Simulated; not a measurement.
This input was run:

```
crystal:
  lattice:
    - [4.3407236653, 0.0, 0.0]
    - [-2.1703618326, 3.759176965, 0.0]
    - [0.0, 0.0, 6.864346603]
  atoms:
    - { symbol: Cd, position: [0.3333333333, 0.6666666667, -0.0041310522] }
    - { symbol: Cd, position: [0.6666666667, 0.3333333333, 0.4958689478] }
    - { symbol: Se, position: [0.3333333333, 0.6666666667, 0.3791310522] }
    - { symbol: Se, position: [0.6666666667, 0.3333333333, 0.8791310522] }
kpoints:
  mp_grid: { grid: [12, 12, 4] }
  band_path:
    path:
      - [0.0, 0.0, 0.0]
      - [0.5, 0.0, 0.0]
      - [0.3333333333, 0.3333333333, 0.0]
      - [0.0, 0.0, 0.5]
      - [0.5, 0.0, 0.5]
      - [0.3333333333, 0.3333333333, 0.5]
    npoints: 1
hamiltonian:
  xc: pbe
scf:
  occupations: { method: fermi_dirac, width: 0.02 }
  n_extra_bands: 5
output:
  forces: true
  stress: true
  eigenvalues: true
```

Run as:
```bash
dft run input.yaml --threads 2 --pin off --max-ram 29491MiB --backend cpu --events-out ev --progress --plain --runs-dir out
```

What does the calculation give for the electronic structure?

There is a gap; over the k points computed it is 0.66 eV (direct among those points). Within the window shown, the tallest peak of the filled states lies 1.2 eV under the valence-band top, at about 5.9 states per eV and cell.

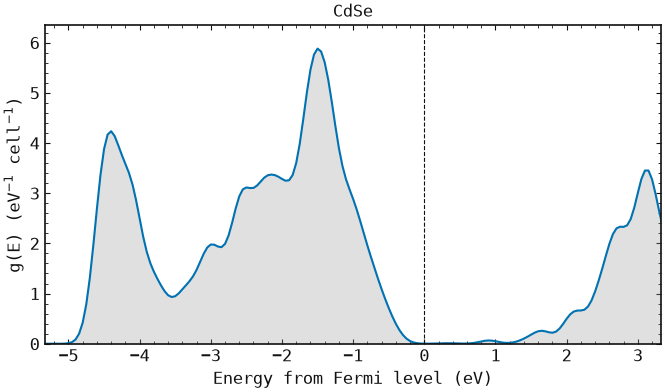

Density of states. Energies are counted from the Fermi level. The curve is built from the levels of the k mesh with Gaussians 0.3 eV wide, which also blur the band edges.

The PBE single point behind this (4 atoms in its input) took 9 s of wall time on 2 threads of AMD EPYC 7R13 (Zen 3). The host was shared, so the time is rough. The program was a development build.
